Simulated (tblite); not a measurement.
# C₃H₇FSn: saddle-point search

System: C₃H₇FSn, SMILES C=C(F)[CH2][SnH3].
Method: GFN2-xTB saddle search (eigenvector following) and harmonic vibrations, gas phase (tblite 0.8.0).

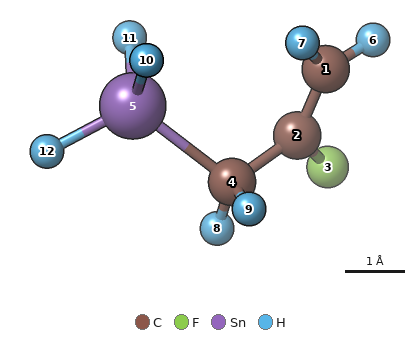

**Figure 1.** The input geometry (ball-and-stick view, seen at a tilt; atoms are numbered from 1 in the order of the input). Sticks mark near contacts. Bond lengths as drawn: C–C 1.32 to 1.48 Å, C–F 1.36 Å, C–H 1.07 to 1.09 Å, C–Sn 2.18 Å and H–Sn 1.66 to 1.67 Å.

## Key numbers

- outcome: converged
- total energy: −455.9861 eV
- point group: C1
- hardware: 1 CPU thread, shared host
- wall time: 5.4 s
- peak memory: 0.2 GiB

## The input
```
{"job": {"xc": "GFN2-xTB", "basis": "xTB", "kind": "saddle"}, "charge": 0, "multiplicity": 1}
C     -1.449578    -1.094738    -0.212148
C     -1.011037     0.008626    -0.787992
F     -1.347866     0.262174    -2.076395
C     -0.131430     1.049932    -0.204817
Sn     1.598256     0.100217     0.711646
H     -2.080369    -1.789432    -0.734299
H     -1.194841    -1.316812     0.808714
H      0.169401     1.745149    -0.985424
H     -0.662296     1.620403     0.555438
H      1.158735    -0.445608     2.220181
H      2.024779    -1.233486    -0.178452
H      2.926246     1.093576     0.883548
```

The first line tells a small driver script what to run in tblite; the rest is the geometry in Å.

Run as:
```bash
OMP_NUM_THREADS=1 python <driver script> task.json out
```

## The program's output
```
step      E/eV     max force
  0    -455.98223   0.0645
  1    -455.99006   0.1024
  2    -455.99187   0.0672
  3    -455.98910   0.2077
  4    -455.99229   0.0314
  5    -455.99251   0.0286
  6    -455.99075   0.0638
  7    -455.99185   0.0124
  8    -455.99092   0.0308
  9    -455.99148   0.0117
 10    -455.99100   0.0132
 11    -455.99050   0.0124
 12    -455.98977   0.0228
 13    -455.98903   0.0368
 14    -455.98843   0.0184
 15    -455.98755   0.0781
 16    -455.98818   0.0099
 17    -455.98777   0.0157
 18    -455.98742   0.0186
 19    -455.98712   0.0181
 20    -455.98677   0.0260
 21    -455.98653   0.0182
 22    -455.98623   0.0482
 23    -455.98642   0.0081
 24    -455.98629   0.0158
 25    -455.98620   0.0190
 26    -455.98616   0.0119
 27    -455.98610   0.0294
 28    -455.98614   0.0047
 29    -455.98612   0.0095
 30    -455.98612   0.0088
 31    -455.98613   0.0017
lowest wavenumbers (cm-1): -21.8 112.1 144.8 285.6 383.9 394.8
```

## Trajectory as extended XYZ (Å, eV, eV/Å), 12 frames, from step=0 to step=31
```
12
Properties=species:S:1:pos:R:3:forces:R:3 step=0 energy=-455.98223
C    -1.4496   -1.0947   -0.2121   -0.0510  -0.0300  -0.0020
C    -1.0110    0.0086   -0.7880    0.0130   0.0260  -0.0140
F    -1.3479    0.2622   -2.0764    0.0140  -0.0240   0.0350
C    -0.1314    1.0499   -0.2048    0.0080  -0.0260   0.0070
Sn    1.5983    0.1002    0.7116    0.0060   0.0030  -0.0090
H    -2.0804   -1.7894   -0.7343   -0.0390   0.0200  -0.0130
H    -1.1948   -1.3168    0.8087   -0.0300   0.0180  -0.0400
H     0.1694    1.7451   -0.9854    0.0090  -0.0240   0.0040
H    -0.6623    1.6204    0.5554    0.0040  -0.0150   0.0010
H     1.1587   -0.4456    2.2202    0.0610   0.0090   0.0190
H     2.0248   -1.2335   -0.1785    0.0300   0.0240   0.0070
H     2.9262    1.0936    0.8835   -0.0240   0.0190   0.0050
12
Properties=species:S:1:pos:R:3:forces:R:3 step=2 energy=-455.99187
C    -1.4918   -1.1187   -0.2741   -0.0060   0.0050   0.0030
C    -1.0400    0.0073   -0.7935   -0.0130  -0.0220  -0.0160
F    -1.4457    0.3606   -2.0407    0.0320  -0.0190   0.0560
C    -0.1151    0.9999   -0.1948   -0.0240  -0.0160  -0.0170
Sn    1.6177    0.0969    0.7532    0.0280  -0.0040   0.0340
H    -2.1823   -1.7444   -0.8117    0.0300   0.0310   0.0310
H    -1.1852   -1.4286    0.7096   -0.0320   0.0190  -0.0510
H     0.2172    1.6809   -0.9764    0.0000   0.0010  -0.0010
H    -0.6387    1.5970    0.5510   -0.0060  -0.0010   0.0050
H     1.2800   -0.3302    2.3286    0.0110   0.0090  -0.0500
H     2.0829   -1.2807   -0.0469    0.0060   0.0200   0.0020
H     2.9011    1.1600    0.7957   -0.0260  -0.0230   0.0030
12
Properties=species:S:1:pos:R:3:forces:R:3 step=5 energy=-455.99251
C    -1.4993   -1.1152   -0.2575   -0.0080  -0.0230   0.0150
C    -1.0491    0.0055   -0.7867   -0.0010   0.0220  -0.0180
F    -1.4918    0.3681   -2.0181    0.0190  -0.0110   0.0160
C    -0.0989    0.9916   -0.2176   -0.0130   0.0080  -0.0070
Sn    1.6191    0.0925    0.7557    0.0160   0.0080  -0.0010
H    -2.2137   -1.7284   -0.7763    0.0120   0.0100   0.0120
H    -1.1675   -1.4359    0.7131   -0.0180   0.0120  -0.0150
H     0.2471    1.6412   -1.0208   -0.0070  -0.0070   0.0130
H    -0.6102    1.6252    0.5078    0.0070  -0.0130  -0.0080
H     1.2446   -0.3929    2.3005    0.0030  -0.0070  -0.0080
H     2.1536   -1.2394   -0.0749    0.0000   0.0090   0.0010
H     2.8661    1.1879    0.8748   -0.0090  -0.0090   0.0010
12
Properties=species:S:1:pos:R:3:forces:R:3 step=8 energy=-455.99092
C    -1.4903   -1.1188   -0.2523   -0.0020  -0.0030   0.0060
C    -1.0602    0.0104   -0.7802   -0.0020   0.0080  -0.0110
F    -1.5544    0.3946   -1.9858    0.0190  -0.0120   0.0210
C    -0.0869    0.9888   -0.2373   -0.0100   0.0090  -0.0050
Sn    1.6137    0.0898    0.7628    0.0040   0.0010  -0.0010
H    -2.2264   -1.7213   -0.7525    0.0060   0.0040   0.0070
H    -1.1213   -1.4578    0.6984   -0.0150   0.0110  -0.0130
H     0.2730    1.6080   -1.0587   -0.0070  -0.0050   0.0110
H    -0.5865    1.6560    0.4664    0.0050  -0.0120  -0.0070
H     1.2128   -0.4253    2.2906    0.0030  -0.0030  -0.0050
H     2.1829   -1.2214   -0.0762    0.0010   0.0050  -0.0020
H     2.8434    1.1970    0.9248   -0.0030  -0.0020   0.0000
12
Properties=species:S:1:pos:R:3:forces:R:3 step=11 energy=-455.99050
C    -1.4889   -1.1196   -0.2507   -0.0020   0.0000   0.0030
C    -1.0636    0.0117   -0.7778    0.0010   0.0010  -0.0030
F    -1.5725    0.4028   -1.9746    0.0100  -0.0070   0.0020
C    -0.0828    0.9871   -0.2434   -0.0030   0.0020  -0.0010
Sn    1.6126    0.0891    0.7649    0.0020   0.0000  -0.0010
H    -2.2320   -1.7181   -0.7449    0.0020   0.0010   0.0020
H    -1.1092   -1.4645    0.6931   -0.0090   0.0060   0.0000
H     0.2811    1.5961   -1.0705   -0.0030   0.0000   0.0050
H    -0.5783    1.6647    0.4528    0.0000  -0.0050   0.0000
H     1.2040   -0.4361    2.2869    0.0020  -0.0030  -0.0030
H     2.1947   -1.2144   -0.0767    0.0010   0.0030  -0.0030
H     2.8350    1.2013    0.9409   -0.0010   0.0000   0.0000
12
Properties=species:S:1:pos:R:3:forces:R:3 step=14 energy=-455.98843
C    -1.4773   -1.1261   -0.2506   -0.0030  -0.0040   0.0040
C    -1.0777    0.0185   -0.7679    0.0020   0.0080  -0.0080
F    -1.6522    0.4438   -1.9237    0.0130  -0.0070   0.0110
C    -0.0681    0.9820   -0.2656   -0.0080   0.0090  -0.0050
Sn    1.6056    0.0862    0.7759    0.0040   0.0010   0.0000
H    -2.2477   -1.7089   -0.7220    0.0060   0.0030   0.0040
H    -1.0497   -1.5001    0.6612   -0.0090   0.0060  -0.0070
H     0.3118    1.5518   -1.1142   -0.0070  -0.0040   0.0120
H    -0.5483    1.6999    0.4016    0.0040  -0.0120  -0.0070
H     1.1698   -0.4597    2.2826    0.0030   0.0000  -0.0040
H     2.2248   -1.1993   -0.0670   -0.0010   0.0030   0.0010
H     2.8089    1.2120    0.9898   -0.0030  -0.0030  -0.0020
12
Properties=species:S:1:pos:R:3:forces:R:3 step=16 energy=-455.98818
C    -1.4727   -1.1295   -0.2564   -0.0010   0.0010   0.0020
C    -1.0790    0.0201   -0.7672    0.0000   0.0010  -0.0030
F    -1.6623    0.4537   -1.9152    0.0080  -0.0050   0.0030
C    -0.0683    0.9822   -0.2648   -0.0030   0.0020  -0.0010
Sn    1.6039    0.0866    0.7787    0.0020   0.0000   0.0000
H    -2.2448   -1.7100   -0.7272    0.0020   0.0010   0.0010
H    -1.0382   -1.5100    0.6492   -0.0060   0.0050  -0.0020
H     0.3123    1.5511   -1.1134   -0.0030   0.0000   0.0040
H    -0.5485    1.7009    0.4011    0.0000  -0.0040   0.0000
H     1.1704   -0.4445    2.2912    0.0020  -0.0010  -0.0020
H     2.2143   -1.2086   -0.0553    0.0000   0.0020  -0.0010
H     2.8131    1.2079    0.9792   -0.0010  -0.0010  -0.0010
12
Properties=species:S:1:pos:R:3:forces:R:3 step=19 energy=-455.98712
C    -1.4591   -1.1383   -0.2670    0.0010   0.0020   0.0030
C    -1.0884    0.0265   -0.7599   -0.0030   0.0010  -0.0060
F    -1.7191    0.4908   -1.8710    0.0110  -0.0080   0.0120
C    -0.0613    0.9799   -0.2746   -0.0040   0.0030  -0.0020
Sn    1.5975    0.0862    0.7891    0.0000   0.0000  -0.0010
H    -2.2476   -1.7076   -0.7244    0.0020   0.0000   0.0020
H    -0.9891   -1.5444    0.6096   -0.0080   0.0070  -0.0090
H     0.3282    1.5264   -1.1343   -0.0020  -0.0010   0.0040
H    -0.5331    1.7205    0.3735    0.0010  -0.0040  -0.0010
H     1.1535   -0.4296    2.3032    0.0010  -0.0010  -0.0010
H     2.2113   -1.2167   -0.0298    0.0000   0.0000  -0.0010
H     2.8073    1.2063    0.9856    0.0010   0.0000   0.0000
12
Properties=species:S:1:pos:R:3:forces:R:3 step=22 energy=-455.98623
C    -1.4408   -1.1504   -0.2818    0.0070   0.0050   0.0050
C    -1.1034    0.0358   -0.7462   -0.0110   0.0020  -0.0120
F    -1.8060    0.5459   -1.7942    0.0250  -0.0200   0.0360
C    -0.0488    0.9748   -0.2929   -0.0100   0.0080  -0.0080
Sn    1.5882    0.0861    0.8044   -0.0010   0.0000  -0.0010
H    -2.2558   -1.7019   -0.7145    0.0070   0.0010   0.0060
H    -0.9166   -1.5943    0.5451   -0.0180   0.0160  -0.0270
H     0.3541    1.4814   -1.1715   -0.0040  -0.0040   0.0080
H    -0.5045    1.7518    0.3244    0.0040  -0.0090  -0.0060
H     1.1225   -0.4161    2.3160    0.0000   0.0000  -0.0010
H     2.2171   -1.2219    0.0053    0.0000   0.0000   0.0000
H     2.7939    1.2087    1.0059    0.0010   0.0000   0.0000
12
Properties=species:S:1:pos:R:3:forces:R:3 step=25 energy=-455.98620
C    -1.4376   -1.1526   -0.2850    0.0030   0.0020   0.0020
C    -1.1065    0.0377   -0.7428   -0.0040   0.0010  -0.0050
F    -1.8232    0.5569   -1.7757    0.0100  -0.0080   0.0140
C    -0.0460    0.9734   -0.2971   -0.0040   0.0030  -0.0030
Sn    1.5865    0.0864    0.8075    0.0000   0.0000   0.0000
H    -2.2581   -1.7004   -0.7117    0.0030   0.0000   0.0020
H    -0.9026   -1.6041    0.5300   -0.0070   0.0070  -0.0100
H     0.3594    1.4707   -1.1798   -0.0020  -0.0020   0.0040
H    -0.4977    1.7580    0.3132    0.0020  -0.0040  -0.0020
H     1.1154   -0.4141    2.3178    0.0000   0.0000   0.0000
H     2.2198   -1.2220    0.0124    0.0000   0.0000   0.0000
H     2.7907    1.2100    1.0113    0.0000   0.0000   0.0000
12
Properties=species:S:1:pos:R:3:forces:R:3 step=28 energy=-455.98614
C    -1.4319   -1.1565   -0.2909    0.0010   0.0000   0.0010
C    -1.1116    0.0408   -0.7372   -0.0010   0.0000  -0.0010
F    -1.8521    0.5756   -1.7448    0.0030  -0.0020   0.0030
C    -0.0415    0.9713   -0.3038   -0.0010   0.0010  -0.0010
Sn    1.5835    0.0868    0.8127    0.0000   0.0000   0.0000
H    -2.2612   -1.6983   -0.7078    0.0010   0.0000   0.0010
H    -0.8787   -1.6207    0.5042   -0.0020   0.0020  -0.0030
H     0.3678    1.4536   -1.1930    0.0000   0.0000   0.0010
H    -0.4869    1.7681    0.2951    0.0000  -0.0010  -0.0010
H     1.1039   -0.4089    2.3217    0.0000   0.0000   0.0000
H     2.2227   -1.2233    0.0253    0.0000   0.0000   0.0000
H     2.7860    1.2115    1.0186    0.0000   0.0000   0.0000
12
Properties=species:S:1:pos:R:3:forces:R:3 step=31 energy=-455.98613
C    -1.4282   -1.1590   -0.2948    0.0000   0.0000   0.0000
C    -1.1149    0.0429   -0.7334    0.0000   0.0000   0.0000
F    -1.8706    0.5875   -1.7244    0.0010  -0.0010   0.0010
C    -0.0386    0.9698   -0.3082    0.0000   0.0000   0.0000
Sn    1.5815    0.0872    0.8161    0.0000   0.0000   0.0000
H    -2.2633   -1.6969   -0.7053    0.0000   0.0000   0.0000
H    -0.8633   -1.6314    0.4871   -0.0010   0.0010  -0.0010
H     0.3732    1.4424   -1.2016    0.0000   0.0000   0.0000
H    -0.4798    1.7746    0.2833    0.0000   0.0000   0.0000
H     1.0964   -0.4055    2.3241    0.0000   0.0000   0.0000
H     2.2246   -1.2241    0.0337    0.0000   0.0000   0.0000
H     2.7830    1.2125    1.0233    0.0000   0.0000   0.0000
```

Hardware used: one thread of Intel Xeon Platinum 8259CL. The machine was shared with other jobs.
